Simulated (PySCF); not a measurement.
## OF2 (charge +1): geometry relaxation

The run: geometry relaxation of OF2, charge +1, multiplicity 2. Method and program: B3LYP/6-31G*, UKS (PySCF 2.14.0).

The geometry comes from this level: PBE0-D4/def2-TZVP symmetrised. Figures and captions count atoms from 1; the log counts them from 0 in places.

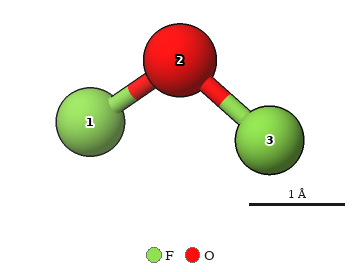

Figure 1. The structure as given in the input (ball-and-stick view, seen at a tilt; atoms are numbered from 1 in the order of the input). Bond lengths as drawn: F–O 1.30 Å.

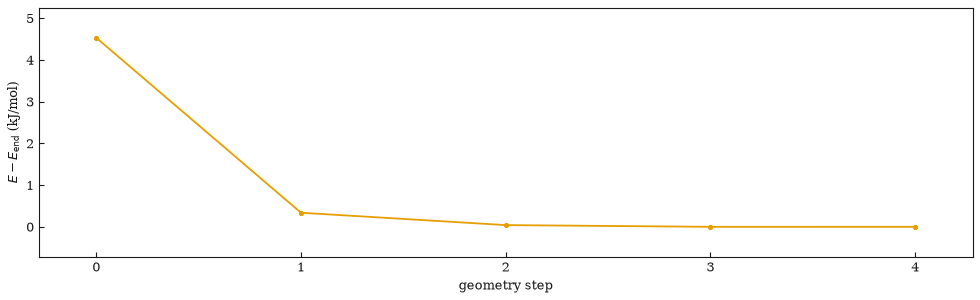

Figure 2. Progress of the relaxation, step by step (steps are counted from 0).

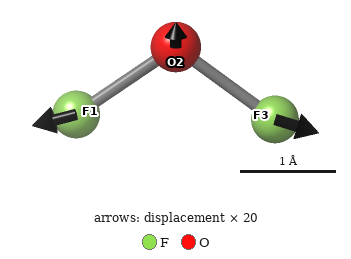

Figure 3. The starting structure with the displacements as black arrows, magnified 20 times (ball-and-stick view, seen at a tilt). The two geometries are laid on each other by the best rigid fit. Over 4 geometry steps the energy falls by 4.53 kJ/mol. Largest force component: 1.7 eV/Å at the start, 0.00018 eV/Å at the end. The largest moves after the best rigid fit, 0.025 Å, are those of F1 and F3. Largest moves by element: F 0.025 Å, O 0.014 Å. Distances before and after: F1–O2 1.297 → 1.329 Å. (Atoms are counted from 1 in the order of the input.)

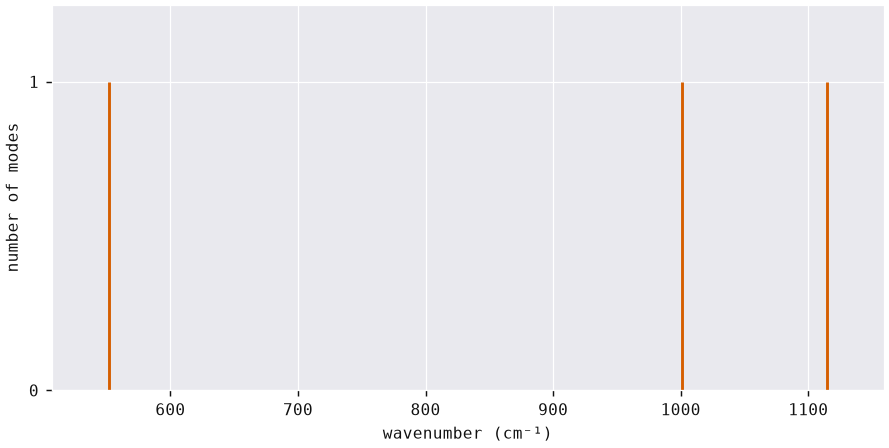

Figure 4. Harmonic vibrational wavenumbers from the force constants; neighbouring modes closer than 3 cm⁻¹ are counted in one stick. 3 modes from 552 to 1114 cm⁻¹, none imaginary.

The input that produced these results follows, with the program's output.

**The input (input.py)**
```python
from pyscf import gto, dft, symm
from pyscf.hessian import thermo
from pyscf.geomopt.geometric_solver import kernel as optimise

mol = gto.M(
    atom=[
    ('F', (0.920233, -0.280961, 0.476503)),
    ('O', (0.000682, 0.533266, 0.058769)),
    ('F', (-0.920807, -0.168126, -0.525995)),
],
    verbose=3,
    charge=1,
    max_memory=1860,
    spin=1,
    basis='6-31g*',
)

myscf = dft.UKS(mol, xc='b3lyp')
myscf.conv_tol = 1e-10
myscf.grids.level = 4
converged, mol_eq = optimise(myscf, maxsteps=80)
print('converged:', converged)
print(mol_eq.tostring())

myscf.reset(mol_eq)
mol = mol_eq
myscf.kernel()
energy = myscf.e_tot
print('E(%s) = %.9f' % ('B3LYP', energy))
hess = myscf.Hessian().kernel()
modes = thermo.harmonic_analysis(mol, hess)
thermo.dump_normal_mode(mol, modes)
symm.geom.TOLERANCE = 1e-3  # for the symmetry number
th = thermo.thermo(myscf, modes['freq_au'], 298.15, 101325)
thermo.dump_thermo(mol, th)
```

Command:
```bash
OMP_NUM_THREADS=1 python input.py
```

**What the program printed**
```
#|     Arguments passed to driver run_optimizer():      |#
customengine              <pyscf.geomopt.geometric_solver.PySCFEngine object>
maxiter                   80
----------------------------------------------------------
Custom engine selected.
Bonds will be generated from interatomic distances less than 1.20 times sum of covalent radii
9 internal coordinates being used (instead of 9 Cartesians)
Internal coordinate system (atoms numbered from 1):
Distance 1-2
Distance 2-3
Angle 1-2-3
Translation-X 1-3
Translation-Y 1-3
Translation-Z 1-3
Rotation-A 1-3
Rotation-B 1-3
Rotation-C 1-3
<class 'geometric.internal.Distance'> : 2
<class 'geometric.internal.Angle'> : 1
<class 'geometric.internal.TranslationX'> : 1
<class 'geometric.internal.TranslationY'> : 1
<class 'geometric.internal.TranslationZ'> : 1
<class 'geometric.internal.RotationA'> : 1
<class 'geometric.internal.RotationB'> : 1
<class 'geometric.internal.RotationC'> : 1
> ===== Optimization Info: ====
> Job type: Energy minimization
> Maximum number of optimization cycles: 80
> Initial / maximum trust radius (Angstrom): 0.100 / 0.300
> Convergence Criteria:
> Will converge when all 5 criteria are reached:
>  |Delta-E| < 1.00e-06
>  RMS-Grad  < 3.00e-04
>  Max-Grad  < 4.50e-04
>  RMS-Disp  < 1.20e-03
>  Max-Disp  < 1.80e-03
> === End Optimization Info ===

Geometry optimization cycle 1
Cartesian coordinates (Angstrom)
 Atom        New coordinates             dX        dY        dZ
   F   0.920233  -0.280961   0.476503    0.000000  0.000000  0.000000
   O   0.000682   0.533266   0.058769    0.000000 -0.000000  0.000000
   F  -0.920807  -0.168126  -0.525995    0.000000  0.000000  0.000000

WARN: Mole.unit (angstrom) is changed to Bohr

WARN: HOMO -0.288350888705303 >= LUMO -0.288350888705303

converged SCF energy = -274.174849686898  <S^2> = 0.75265649  2S+1 = 2.0026547
--------------- UKS_Scanner gradients ---------------
         x                y                z
0 F    -0.0221383037     0.0181911462    -0.0102093521
1 O    -0.0000429058    -0.0336636946    -0.0037111753
2 F     0.0221788875     0.0154732271     0.0139262336
----------------------------------------------
cycle 1: E = -274.174849687  dE = -274.175  norm(grad) = 0.0547498
Step    0 : Gradient = 3.161e-02/3.387e-02 (rms/max) Energy = -274.1748496869
Hessian Eigenvalues: 5.00000e-02 5.00000e-02 5.00000e-02 ... 2.50000e-01 6.79427e-01 6.79427e-01

Geometry optimization cycle 2
Cartesian coordinates (Angstrom)
 Atom        New coordinates             dX        dY        dZ
   F   0.940846  -0.284873   0.487408    0.020613 -0.003912  0.010905
   O   0.000717   0.538481   0.059304    0.000035  0.005215  0.000535
   F  -0.941381  -0.169451  -0.537616   -0.020574 -0.001325 -0.011621
converged SCF energy = -274.17644746455  <S^2> = 0.75277266  2S+1 = 2.0027707
--------------- UKS_Scanner gradients ---------------
         x                y                z
0 F    -0.0034111049     0.0055298040    -0.0012732017
1 O    -0.0000133079    -0.0106400805    -0.0011742163
2 F     0.0034210150     0.0051096597     0.0024523005
----------------------------------------------
cycle 2: E = -274.176447465  dE = -0.00159778  norm(grad) = 0.0142215
Step    1 : Displace = 1.955e-02/2.365e-02 (rms/max) Trust = 1.000e-01 (=) Grad = 8.211e-03/1.070e-02 (rms/max) E (change) = -274.1764474645 (-1.598e-03) Quality = 1.161
Hessian Eigenvalues: 4.99999e-02 5.00000e-02 5.00000e-02 ... 2.53544e-01 5.47177e-01 6.79427e-01

Geometry optimization cycle 3
Cartesian coordinates (Angstrom)
 Atom        New coordinates             dX        dY        dZ
   F   0.937907  -0.290565   0.485149   -0.002939 -0.005692 -0.002259
   O   0.000774   0.550207   0.060549    0.000057  0.011726  0.001246
   F  -0.938362  -0.175462  -0.536805    0.003019 -0.006011  0.000811
converged SCF energy = -274.176560432893  <S^2> = 0.75281371  2S+1 = 2.0028117
--------------- UKS_Scanner gradients ---------------
         x                y                z
0 F    -0.0008619945    -0.0009716075    -0.0005789286
1 O     0.0000031992     0.0020537299     0.0002253590
2 F     0.0008579668    -0.0010797813     0.0003594958
----------------------------------------------
cycle 3: E = -274.176560433  dE = -0.000112968  norm(grad) = 0.0028848
Step    2 : Displace = 8.777e-03/1.179e-02 (rms/max) Trust = 1.414e-01 (+) Grad = 1.666e-03/2.066e-03 (rms/max) E (change) = -274.1765604329 (-1.130e-04) Quality = 0.729
Hessian Eigenvalues: 4.99994e-02 5.00000e-02 5.00000e-02 ... 3.70801e-01 4.73142e-01 6.79427e-01

Geometry optimization cycle 4
Cartesian coordinates (Angstrom)
 Atom        New coordinates             dX        dY        dZ
   F   0.941061  -0.289157   0.487005    0.003154  0.001408  0.001856
   O   0.000787   0.546877   0.060151    0.000013 -0.003330 -0.000398
   F  -0.941501  -0.173596  -0.538420   -0.003139  0.001866 -0.001615
converged SCF energy = -274.176576188246  <S^2> = 0.75281465  2S+1 = 2.0028127
--------------- UKS_Scanner gradients ---------------
         x                y                z
0 F     0.0001101311    -0.0000337863     0.0000593653
1 O     0.0000012365     0.0000579442     0.0000056287
2 F    -0.0001131706    -0.0000228954    -0.0000595110
----------------------------------------------
cycle 4: E = -274.176576188  dE = -1.57554e-05  norm(grad) = 0.000192506
Step    3 : Displace = 3.766e-03/3.967e-03 (rms/max) Trust = 1.414e-01 (=) Grad = 1.111e-04/1.299e-04 (rms/max) E (change) = -274.1765761882 (-1.576e-05) Quality = 0.959
Hessian Eigenvalues: 4.99964e-02 5.00000e-02 5.00000e-02 ... 3.69166e-01 4.92215e-01 6.79427e-01

Geometry optimization cycle 5
Cartesian coordinates (Angstrom)
 Atom        New coordinates             dX        dY        dZ
   F   0.940874  -0.289218   0.486864   -0.000186 -0.000060 -0.000141
   O   0.000811   0.546913   0.060121    0.000024  0.000036 -0.000030
   F  -0.941284  -0.173611  -0.538416    0.000217 -0.000015  0.000004
converged SCF energy = -274.176576237009  <S^2> = 0.75281387  2S+1 = 2.0028119
--------------- UKS_Scanner gradients ---------------
         x                y                z
0 F    -0.0000015176     0.0000033031     0.0000018715
1 O     0.0000030307    -0.0000013801     0.0000002092
2 F    -0.0000032942    -0.0000006323     0.0000034259
----------------------------------------------
cycle 5: E = -274.176576237  dE = -4.8762e-08  norm(grad) = 7.13008e-06
Step    4 : Displace = 1.755e-04/2.120e-04 (rms/max) Trust = 2.000e-01 (+) Grad = 4.117e-06/4.795e-06 (rms/max) E (change) = -274.1765762370 (-4.876e-08) Quality = 1.045
Hessian Eigenvalues: 4.99964e-02 5.00000e-02 5.00000e-02 ... 3.69166e-01 4.92215e-01 6.79427e-01
Converged! =D

converged: True
F           0.94087440       -0.28921757        0.48686390
O           0.00081059        0.54691299        0.06012092
F          -0.94128376       -0.17361116       -0.53841572

WARN: HOMO -0.295496292093366 >= LUMO -0.295496292093367

converged SCF energy = -274.176576237198  <S^2> = 0.75281379  2S+1 = 2.0028118
E(B3LYP) = -274.176576237
Mode                                 0                   1                   2
Irrep
Freq [cm^-1]                      551.8472           1001.2821           1114.3914
Reduced mass [au]                  18.4303             17.0550             17.2540
Force const [Dyne/A]                3.3069             10.0743             12.6245
Char temp [K]                     793.9853           1440.6220           1603.3612
Normal mode                   x     y     z       x     y     z       x     y     z
       0   F                -0.12 -0.03 -0.07    0.07 -0.06  0.03   -0.07  0.08 -0.03
       1   O                 0.00  0.10  0.01   -0.17  0.01 -0.09   -0.00 -0.18 -0.02
       2   F                 0.12 -0.05  0.06    0.07  0.06  0.05    0.07  0.07  0.05
temperature 298.1500 [K]
pressure 101325.00 [Pa]
Rotational constants [GHz] 73.20731 11.54793 9.97452
Symmetry number 2
Zero-point energy (ZPE) 0.00608 [Eh]   15955.318 [J/mol]
                           tot       elec      trans        rot        vib
Entropy [J/mol/K]       249.972      5.763    158.494     82.818      2.896
Cv [J/mol/K]             32.388      0.000     12.472     12.472      7.445
Cp [J/mol/K]             40.703      0.000     20.786     12.472      7.445
Internal energy [J/mol]                      3718.434   3718.434  16608.299
Internal energy [Eh]   -274.16742  -274.17658
Enthalpy [J/mol]                             6197.391   3718.434  16608.299
Enthalpy [Eh]          -274.16647
Gibbs free energy [J/mol]                  -41057.663 -20973.860  15744.806
Gibbs free energy [Eh] -274.19486
```

**Trajectory as extended XYZ (Å, eV, eV/Å), 5 frames, from step=0 to step=4**
```
3
Properties=species:S:1:pos:R:3:forces:R:3 step=0 energy=-7460.67773
F     0.9202   -0.2810    0.4765    1.1384  -0.9354   0.5250
O     0.0007    0.5333    0.0588    0.0022   1.7311   0.1908
F    -0.9208   -0.1681   -0.5260   -1.1405  -0.7957  -0.7161
3
Properties=species:S:1:pos:R:3:forces:R:3 step=1 energy=-7460.72121
F     0.9408   -0.2849    0.4874    0.1754  -0.2844   0.0655
O     0.0007    0.5385    0.0593    0.0007   0.5471   0.0604
F    -0.9414   -0.1695   -0.5376   -0.1759  -0.2627  -0.1261
3
Properties=species:S:1:pos:R:3:forces:R:3 step=2 energy=-7460.72429
F     0.9379   -0.2906    0.4851    0.0443   0.0500   0.0298
O     0.0008    0.5502    0.0605   -0.0002  -0.1056  -0.0116
F    -0.9384   -0.1755   -0.5368   -0.0441   0.0555  -0.0185
3
Properties=species:S:1:pos:R:3:forces:R:3 step=3 energy=-7460.72471
F     0.9411   -0.2892    0.4870   -0.0057   0.0017  -0.0031
O     0.0008    0.5469    0.0602   -0.0001  -0.0030  -0.0003
F    -0.9415   -0.1736   -0.5384    0.0058   0.0012   0.0031
3
Properties=species:S:1:pos:R:3:forces:R:3 step=4 energy=-7460.72472
F     0.9409   -0.2892    0.4869    0.0001  -0.0002  -0.0001
O     0.0008    0.5469    0.0601   -0.0002   0.0001   0.0000
F    -0.9413   -0.1736   -0.5384    0.0002   0.0000  -0.0002
```

**Key numbers**

- outcome: converged
- total energy: −274.176576 hartree
- basis functions: 42
- ⟨S²⟩: 0.753
- zero-point energy: 0.006077 hartree
- wavenumbers, lowest and highest: 552 and 1114 cm⁻¹
- hardware: 1 thread of Arm Neoverse V1, 24 GiB of memory available, shared host
- wall time: 70 s
- peak memory: 0.79 GiB

The record of the run, not the program, notes: dipole of an ion depends on the origin.
